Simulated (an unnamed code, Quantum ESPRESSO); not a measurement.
# STM maps of BP(110), 5 layers, part 3 of 4

Aim: filled- and empty-state images of BP(110), 5 layers in the Tersoff-Hamann picture.

Quantum ESPRESSO 7.5; plane-wave DFT, PBE, GBRV ultrasoft pseudopotentials; geometry and cross-check by the unnamed code with PAW datasets.

So far. Step 2 (Relaxation with the unnamed code): The relaxation lowers the energy by 155 meV an atom. Held were the atoms numbered 5 and 6; the forces quoted are those on the free ones. Step 4 (Potential by pp.x): The vacuum is flat to 0.1 meV/Å, so its level is well defined. Inside the slab the curve depends on the local part of the pseudopotentials; only the vacuum level has a meaning of its own.

### 5. Non-self-consistent run on a denser mesh

An energy window needs more k-points and empty bands than the ground state, and tightly converged tails in the vacuum.

Input file nscf.in:

```
&control
  prefix = 'nscf'
  outdir = './out'
  pseudo_dir = './pseudo'
  calculation = 'nscf'
/
&system
  ibrav = 0
  nat = 10
  ntyp = 2
  ecutwfc = 40
  ecutrho = 200
  occupations = 'smearing'
  smearing = 'gaussian'
  degauss = 0.01
  nbnd = 32
/
&electrons
  conv_thr = 1e-09
  mixing_beta = 0.4
  electron_maxstep = 120
  mixing_mode = 'local-TF'
  diago_full_acc = .true.
/
ATOMIC_SPECIES
  B   10.8100  b_pbe_v1.4.uspp.F.UPF
  P   30.9738  p_pbe_v1.5.uspp.F.UPF
CELL_PARAMETERS angstrom
  4.55000000000000 0.00000000000000 0.00000000000000
  0.00000000000000 3.21733585440000 0.00000000000000
  0.00000000000000 0.00000000000000 22.43467170880000
ATOMIC_POSITIONS crystal
  B   0.056176609472 -0.000000000000 0.372073956322
  P   0.262756567211 0.500000000000 0.350299693112
  B   0.498512797503 0.500000000000 0.427679555851
  P   0.742513804231 0.000000000000 0.427923903938
  B   0.000000000000 0.000000000000 0.500000000000
  P   0.250000000000 0.500000000000 0.500000000000
  B   0.498512797503 0.500000000000 0.572320444149
  P   0.742513804231 0.000000000000 0.572076096062
  B   0.056176609472 -0.000000000000 0.627926043678
  P   0.262756567211 0.500000000000 0.649700306888
K_POINTS automatic
  8 12 1 0 0 0
```

Started as:

```bash
cp -r out/scf.save out/nscf.save
cp out/scf.xml out/nscf.xml
OMP_NUM_THREADS=1 mpirun -n 2 pw.x -nk 1 -in nscf.in > nscf.out
```

Numbers of over 12 decimals in the logs are rounded to 6 here.

The log of the run:

```text
[banner, memory and clock lines left out]
Program PWSCF v.7.5 starts
[citation notice left out]

[...]
Message from routine setup:
[...]
bravais-lattice index     =            0
     lattice parameter (alat)  =       8.5983  a.u.
     unit-cell volume          =    2216.2774 (a.u.)^3
     number of atoms/cell      =           10
     number of atomic types    =            2
     number of electrons       =        40.00
     number of Kohn-Sham states=           32
     kinetic-energy cutoff     =      40.0000  Ry
     charge density cutoff     =     200.0000  Ry
     Exchange-correlation=  SLA  PW   PBX  PBC
                           (   1   4   3   4   0   0   0)

[...]
PseudoPot. # 1 for B  read from file:
     ./pseudo/b_pbe_v1.4.uspp.F.UPF
     Pseudo is Ultrasoft + core correction, Zval =  3.0
     Generated by new atomic code, or converted to UPF format
     Using radial grid of  781 points,  4 beta functions with:
                l(1) =   0
                l(2) =   0
                l(3) =   1
                l(4) =   1
     Q(r) pseudized with  8 coefficients,  rinner =    1.100   1.100   1.100

     PseudoPot. # 2 for P  read from file:
     ./pseudo/p_pbe_v1.5.uspp.F.UPF
     Pseudo is Ultrasoft + core correction, Zval =  5.0
     Generated by new atomic code, or converted to UPF format
     Using radial grid of  903 points,  6 beta functions with:
                l(1) =   0
                l(2) =   0
                l(3) =   1
                l(4) =   1
                l(5) =   2
                l(6) =   2
     Q(r) pseudized with  8 coefficients,  rinner =    1.300   1.300   1.300
                                                       1.300   1.300

     atomic species   valence    mass     pseudopotential
     B                 3.00    10.81000     B ( 1.00)
     P                 5.00    30.97380     P ( 1.00)

      4 Sym. Ops. (no inversion) found

[...]
number of k points=    35  Gaussian smearing, width (Ry)=  0.0100
[...]
Dense  grid:   105983 G-vectors     FFT dimensions: (  40,  27, 192)

     Smooth grid:    75753 G-vectors     FFT dimensions: (  36,  25, 180)

     The potential is recalculated from file :
     ./out/nscf.save/charge-density

     negative rho (up, down):  2.701E-04 0.000E+00
     Starting wfcs are   40 randomized atomic wfcs

     Band Structure Calculation
     Davidson diagonalization with overlap
     c_bands:  1 eigenvalues not converged
     c_bands:  2 eigenvalues not converged
     c_bands:  1 eigenvalues not converged
     c_bands:  2 eigenvalues not converged
     c_bands:  1 eigenvalues not converged
     c_bands:  1 eigenvalues not converged
     c_bands:  1 eigenvalues not converged
     c_bands:  3 eigenvalues not converged
     c_bands:  1 eigenvalues not converged
     c_bands:  1 eigenvalues not converged
     c_bands:  1 eigenvalues not converged
     c_bands:  1 eigenvalues not converged
     c_bands:  1 eigenvalues not converged
     c_bands:  1 eigenvalues not converged
     c_bands:  1 eigenvalues not converged
     c_bands:  1 eigenvalues not converged
     c_bands:  2 eigenvalues not converged
     c_bands:  1 eigenvalues not converged
     c_bands:  1 eigenvalues not converged
     c_bands:  1 eigenvalues not converged
     c_bands:  1 eigenvalues not converged
     c_bands:  1 eigenvalues not converged
     c_bands:  1 eigenvalues not converged
     c_bands:  1 eigenvalues not converged
     c_bands:  2 eigenvalues not converged

     ethr =  2.50E-12,  avg # of iterations =118.3

     End of band structure calculation

          k = 0.0000 0.0000 0.0000 (  9433 PWs)   bands (ev):

   -15.2436 -14.0378 -12.2862 -10.9733 -10.6971  -8.5275  -7.5131  -6.0412
    -5.8390  -4.9790  -4.1333  -3.9648  -3.3439  -3.3426  -2.8506  -2.0741
    -1.0675  -1.0382  -0.5402  -0.4884   1.3035   1.7537   2.2231   2.7146
     2.8837   3.6672   3.7155   4.0735   4.4366   4.7188   4.9578   5.0179

          k = 0.0000 0.1179 0.0000 (  9483 PWs)   bands (ev):

   -15.1612 -13.9574 -12.2077 -10.9063 -10.6554  -8.4857  -7.4944  -6.0116
    -5.7714  -4.9372  -4.6020  -3.9139  -3.7829  -3.2958  -2.8586  -2.5062
    -1.5093  -1.0481  -1.0323  -0.6484   1.3876   2.2649   2.3640   2.9946
     3.1698   3.6520   3.6982   4.1946   4.4235   4.9003   5.1535   5.4903

[...]
the Fermi energy is    -0.2159 ev
     (compare with:    -0.1980 eV, computed in scf)

[...]
```

Read from the output:

| Property | Result |
| --- | --- |
| Fermi energy | -0.2159 eV |

### 6. Image for the window -2 to 0 eV

plot_num = 10 sums |ψ|² between emin and emax. In the Tersoff-Hamann picture the current is taken as proportional to this sum, best at low bias; filled states show at negative sample bias.

Input file ildos0.in:

```
&inputpp
  prefix = 'nscf'
  outdir = './out'
  filplot = 'ildos0.dat'
  plot_num = 10
  emin = -2.2159
  emax = -0.2159
/
```

Started as:

```bash
OMP_NUM_THREADS=1 mpirun -n 2 pp.x -in ildos0.in > ildos0.out
```

The log of the run:

```text
[banner, memory and clock lines left out]
Program POST-PROC v.7.5 starts

          URL

     ./out/nscf.save/

     IMPORTANT: XC functional enforced from input :
     Exchange-correlation= PBE
                           (   1   4   3   4   0   0   0)
     Any further DFT definition will be discarded
     Please, verify this is what you really want

     negative rho (up, down):  2.701E-04 0.000E+00

     Calling punch_plot, plot_num =  10
     Writing data to file  ildos0.dat
     Message from routine chdens:
     namelist plot not found or invalid, exiting
```

Read from the output:

* corrugation, -2 to 0 eV, current set at 2.5 Å: 1.299 Å
* corrugation, -2 to 0 eV, current set at 3.5 Å: 0.8177 Å
* decay constant κ of the states from -2 to 0 eV (the density falls as exp(−2κz)): 1.377 Å⁻¹

Window -2 to 0 eV. The planar mean of the window's density by height over the top atom:

```csv
height over the top atom (Å),planar mean of the window's density (e/Å³)
1.50,0.0109
1.70,0.00652
1.90,0.00385
2.10,0.00225
2.30,0.00131
2.50,7.6e-4
2.70,4.4e-4
2.90,2.6e-4
3.10,1.5e-4
3.30,8.5e-5
3.50,4.9e-5
3.70,2.8e-5
3.90,1.6e-5
4.10,9.2e-6
4.30,5.3e-6
4.50,3.1e-6
4.70,1.8e-6
4.90,1.1e-6
```

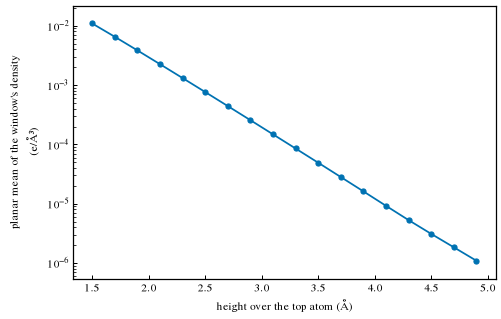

Planar mean of the window's density against height over the top atom.

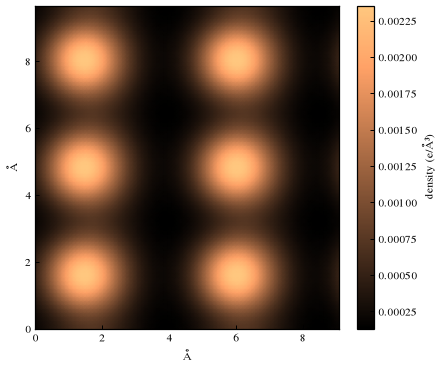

Density over a1 and a2. Window -2 to 0 eV about the Fermi level; constant height, 2.5 Å over the top atom. The cell is repeated, with its origin at the lower left corner.

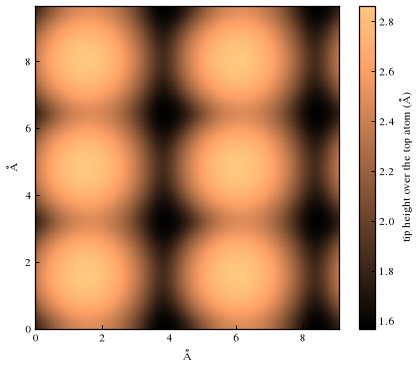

Tip height over the top atom over a1 and a2. Window -2 to 0 eV about the Fermi level; constant current, set by the mean density at 2.5 Å. The cell is repeated, with its origin at the lower left corner.

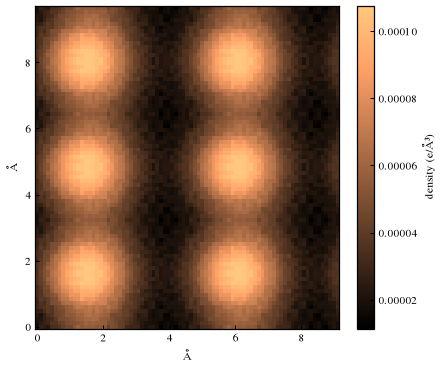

Density over a1 and a2. Window -2 to 0 eV about the Fermi level; constant height, 3.5 Å over the top atom. The cell is repeated, with its origin at the lower left corner.

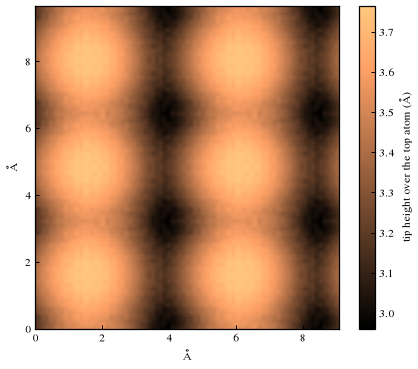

Tip height over the top atom over a1 and a2. Window -2 to 0 eV about the Fermi level; constant current, set by the mean density at 3.5 Å. The cell is repeated, with its origin at the lower left corner.

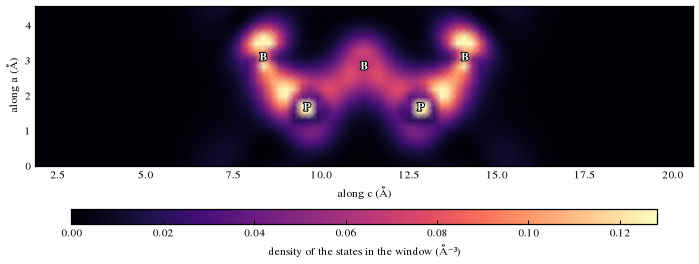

Density of the states in the window in the ca plane at fractional y = 0.000, with atoms of B and P within 0.2 Å of it. The map starts off the cell's origin, so that atoms lie inside it. The far vacuum is left out of the map.

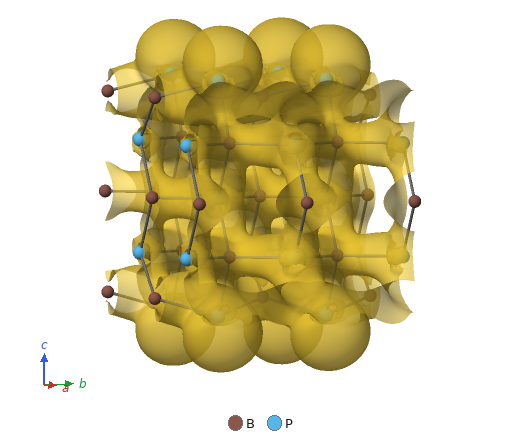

Surface of density of the states in the window = 0.044 Å⁻³, which holds about 70 % of the integral of its size. 2×2×1 cells are drawn.

Shared out to the nearest atoms, the density of the states in the window has 63 % on P; its largest share on one atom is 22 % (P10), and it takes 7 of the 10 atoms to pass 80 %.

### 7. States from 0 to 2 eV

Input file ildos1.in:

```
&inputpp
  prefix = 'nscf'
  outdir = './out'
  filplot = 'ildos1.dat'
  plot_num = 10
  emin = -0.2159
  emax = 1.7841
/
```

Started as:

```bash
OMP_NUM_THREADS=1 mpirun -n 2 pp.x -in ildos1.in > ildos1.out
```

This step gave:

```
corrugation, 0 to 2 eV, current set at 2.5 Å                                   : 0.5998 Å
corrugation, 0 to 2 eV, current set at 3.5 Å                                   : 0.5503 Å
decay constant κ of the states from 0 to 2 eV (the density falls as exp(−2κz)) : 1.286 Å⁻¹
```

Window 0 to 2 eV. The planar mean of the window's density by height over the top atom:

```csv
height over the top atom (Å),planar mean of the window's density (e/Å³)
1.50,0.00376
1.70,0.00226
1.90,0.00136
2.10,8.1e-4
2.30,4.8e-4
2.50,2.9e-4
2.70,1.7e-4
2.90,1.0e-4
3.10,6.1e-5
3.30,3.7e-5
3.50,2.2e-5
3.70,1.3e-5
3.90,7.9e-6
4.10,4.8e-6
4.30,2.9e-6
4.50,1.7e-6
4.70,1.0e-6
4.90,6.4e-7
```

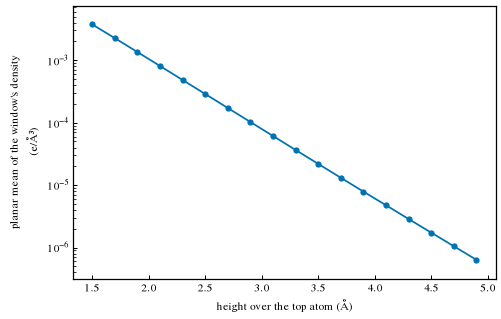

Planar mean of the window's density, plotted against height over the top atom.

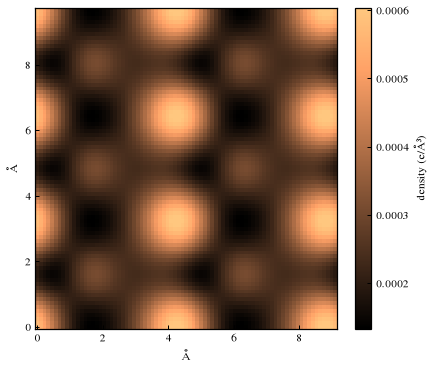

Density over a1 and a2. Window 0 to 2 eV about the Fermi level; constant height, 2.5 Å over the top atom. The cell is repeated, with its origin at the lower left corner.

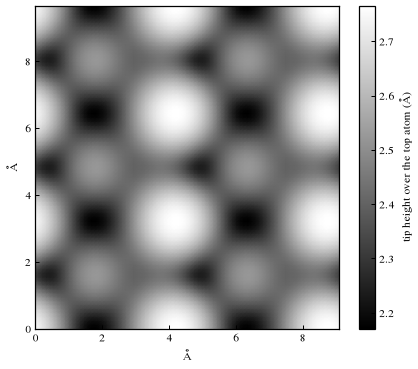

Tip height over the top atom over a1 and a2. Window 0 to 2 eV about the Fermi level; constant current, set by the mean density at 2.5 Å. The cell is repeated, with its origin at the lower left corner.

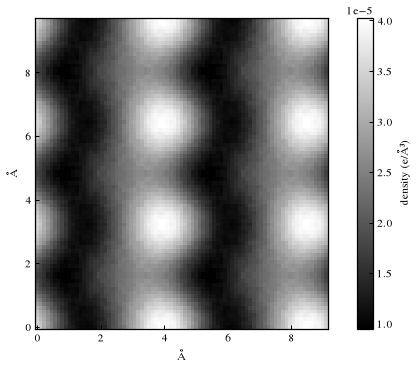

Density over a1 and a2. Window 0 to 2 eV about the Fermi level; constant height, 3.5 Å over the top atom. The cell is repeated, with its origin at the lower left corner.

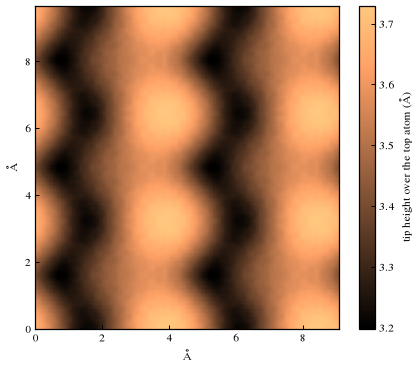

Tip height over the top atom over a1 and a2. Window 0 to 2 eV about the Fermi level; constant current, set by the mean density at 3.5 Å. The cell is repeated, with its origin at the lower left corner.

### 8. States from -1 to 0 eV

Input file ildos2.in:

```
&inputpp
  prefix = 'nscf'
  outdir = './out'
  filplot = 'ildos2.dat'
  plot_num = 10
  emin = -1.2159
  emax = -0.2159
/
```

Started as:

```bash
OMP_NUM_THREADS=1 mpirun -n 2 pp.x -in ildos2.in > ildos2.out
```

Numbers from this step:

```
corrugation, -1 to 0 eV, current set at 2.5 Å                                   : 1.341 Å
corrugation, -1 to 0 eV, current set at 3.5 Å                                   : 0.7908 Å
decay constant κ of the states from -1 to 0 eV (the density falls as exp(−2κz)) : 1.333 Å⁻¹
```

Window -1 to 0 eV. The planar mean of the window's density by height over the top atom:

```csv
height over the top atom (Å),planar mean of the window's density (e/Å³)
1.50,0.00645
1.70,0.00393
1.90,0.00236
2.10,0.00141
2.30,8.4e-4
2.50,5.0e-4
2.70,2.9e-4
2.90,1.7e-4
3.10,1.0e-4
3.30,6.0e-5
3.50,3.5e-5
3.70,2.1e-5
3.90,1.2e-5
4.10,7.0e-6
4.30,4.1e-6
4.50,2.4e-6
4.70,1.4e-6
4.90,8.6e-7
```

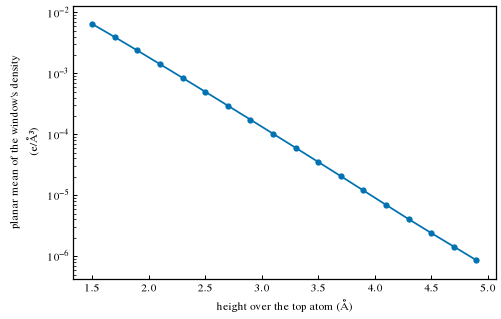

Planar mean of the window's density against height over the top atom.

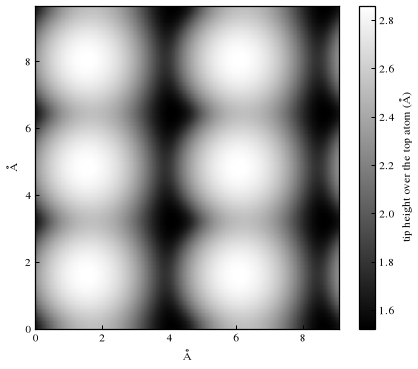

Tip height over the top atom over a1 and a2. Window -1 to 0 eV about the Fermi level; constant current, set by the mean density at 2.5 Å. The cell is repeated, with its origin at the lower left corner.

### 9. Cross-check with the unnamed code

A second code with its own PAW datasets, on the same atoms.

Level of this step: plane-wave DFT, PBE, unnamed-code PAW (unnamed code).

Input file input.yaml:

```yaml
crystal:
  lattice:
    - [4.55, 0.0, 0.0]
    - [0.0, 3.2173358544, 0.0]
    - [0.0, 0.0, 22.4346717088]
  atoms:
    - { symbol: B, position: [0.0561766095, 0.0, 0.3720739563] }
    - { symbol: P, position: [0.2627565672, 0.5, 0.3502996931] }
    - { symbol: B, position: [0.4985127975, 0.5, 0.4276795559] }
    - { symbol: P, position: [0.7425138042, 0.0, 0.4279239039] }
    - { symbol: B, position: [0.0, 0.0, 0.5] }
    - { symbol: P, position: [0.25, 0.5, 0.5] }
    - { symbol: B, position: [0.4985127975, 0.5, 0.5723204441] }
    - { symbol: P, position: [0.7425138042, 0.0, 0.5720760961] }
    - { symbol: B, position: [0.0561766095, 0.0, 0.6279260437] }
    - { symbol: P, position: [0.2627565672, 0.5, 0.6497003069] }
kpoints:
  mp_grid: { grid: [8, 12, 1] }
hamiltonian:
  xc: pbe
scf:
  occupations: { method: fermi_dirac, width: 0.05 }
  convergence: { dr2_threshold: 1.0e-08 }
output:
  band_densities:
    - { e_range: [-2.0, 0.0] }
    - { e_range: [0.0, 2.0] }
    - { e_range: [-1.0, 0.0] }
  write_potential: true
  write_density: true
  volumetric_format: npy
```

Started as:

```bash
dft run input.yaml --threads 2 --pin off --max-ram 4096MiB --backend cpu --events-out ev --progress --plain --runs-dir out
```

The log of the run:

```text
[...]
Crystal: 10 atoms, lattice volume = 328.418 Å³
Basis set: ecut = 420 eV, 6463 PW (Γ)
Bands: 30, of which v1, the nominal top of the filled ones, is band 20 counted from 1 (19 counted from 0)
Symmetry: 4 space group operations
[...]
k-points: 35 of 96 (time reversal used)
[...]
SCF iter   1: F=—  HF=-4558.670543 eV  |F-HF|=—  |Δ(HF+E_count)|=         —  Δρ=4.78e-3  dr2=1.44e-1  ethr=1.77e-3  ⟨swp⟩=8.9  Hψ=7176  notcnv=0  defer=30
[...]
SCF iter   8: F=-4558.644460 eV  HF=-4558.644460 eV  |F-HF|=1.40e-9  |Δ(HF+E_count)|=   1.71e-7  Δρ=1.13e-6  dr2=8.03e-9  ethr=2.50e-11  ⟨swp⟩=11.9  Hψ=5635  notcnv=0
SCF 1 converged in 8 iterations: F = -4558.644460 eV  dr2 = 8.03e-9
[...]
WARN: The output density's exchange-correlation potential varies sharply where the density is thin. Do not read a vacuum level from v_tot or v_xc, or from such a field of the output density. On a cell that repeats whose density bears no net charge and no dipole along the vacuum's axis use v_es (v_loc + v_h of the components); under efield.dipole_correction with no amplitude use v_es + v_field, which holds any externa [...]
SCF converged after 8 iterations
Free energy (F): -4558.644460 eV
[...]
Internal energy: -4558.644287 eV  (E = F + TS)
E sigma→0 (E₀):  -4558.644374 eV
Entropy (-TS):   -0.000174 eV (-0.017 meV/atom)
Fermi energy:    -0.201498 eV
[...]
--- Band table (eV; the first three rows and the last of 35) ---
  k-point 0: bands = [... 16 lower, -1.0453, -1.0224, -0.5196, -0.4702, 1.3128, 1.7623, 2.2301, 2.7253, ... 6 higher]
  k-point 1: bands = [... 16 lower, -1.4881, -1.0284, -1.0162, -0.6299, 1.3947, 2.2750, 2.3706, 3.0058, ... 6 higher]
  k-point 2: bands = [... 16 lower, -2.2858, -2.1339, -1.1104, -1.0401, 1.2319, 2.3474, 2.8160, 3.1180, ... 6 higher]
  k-point 34: bands = [... 16 lower, -2.7290, -2.3731, -1.2649, -0.7525, 0.6404, 1.4980, 3.8490, 4.1703, ... 6 higher]
--- Band densities, each state counted as filled ---
  window                                       electrons  max residual (eV)  cut levels
  e_range: [-2, 0]                              5.770833             1.8e-5           0
  e_range: [0, 2]                               3.479167             5.0e-4           0
  e_range: [-1, 0]                              2.854167             1.7e-5           0
```

The job ended after 19 s (2 threads; peak memory 0.67 GiB).

This step gave:

| Quantity | Value |
| --- | --- |
| free energy | -4558.6445 eV |
| energy at zero smearing | -4558.6444 eV |
| Fermi energy | -0.2015 eV |
| gap by band count | 0.5518 eV |
| corrugation, -2 to 0 eV, current set at 2.5 Å | 1.291 Å |
| corrugation, -2 to 0 eV, current set at 3.5 Å | 0.7718 Å |
| decay constant κ of the states from -2 to 0 eV (the density falls as exp(−2κz)) | 1.383 Å⁻¹ |
| apparent barrier height (κ/0.512)², -2 to 0 eV | 7.287 eV |
| corrugation, 0 to 2 eV, current set at 2.5 Å | 0.5913 Å |
| corrugation, 0 to 2 eV, current set at 3.5 Å | 0.5358 Å |
| decay constant κ of the states from 0 to 2 eV (the density falls as exp(−2κz)) | 1.267 Å⁻¹ |
| apparent barrier height (κ/0.512)², 0 to 2 eV | 6.113 eV |
| corrugation, -1 to 0 eV, current set at 2.5 Å | 1.344 Å |
| corrugation, -1 to 0 eV, current set at 3.5 Å | 0.7580 Å |

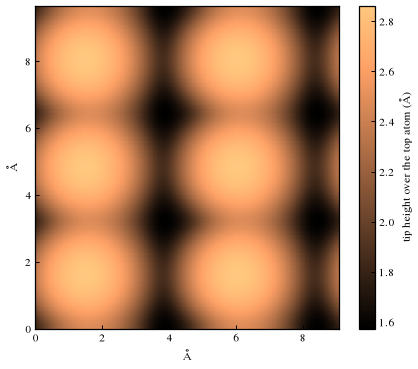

Tip height over the top atom over a1 and a2. Window -2 to 0 eV about the Fermi level; constant current, set by the mean density at 2.5 Å. The cell is repeated, with its origin at the lower left corner.

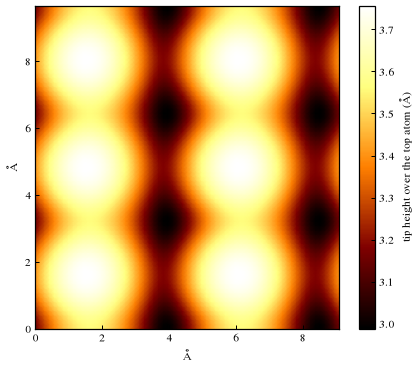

Tip height over the top atom over a1 and a2. Window -2 to 0 eV about the Fermi level; constant current, set by the mean density at 3.5 Å. The cell is repeated, with its origin at the lower left corner.

(Continued in part 4 of 4.)

[Logs are printed without paths, hosts, clocks, repeated set-up lines and the standing remarks that a program may print on its own settings, such as how far it seeks lower states.]

[Hosts, paths, dates, database ids (printed as entryN), source tags and the programs' standing remarks are cut or masked in the printed files.]

[Maps of the electrostatic potential energy from the unnamed code leave out the sawtooth potential of an applied field or a dipole correction, so their vacuum need not be flat; planar profiles and work functions include it.]
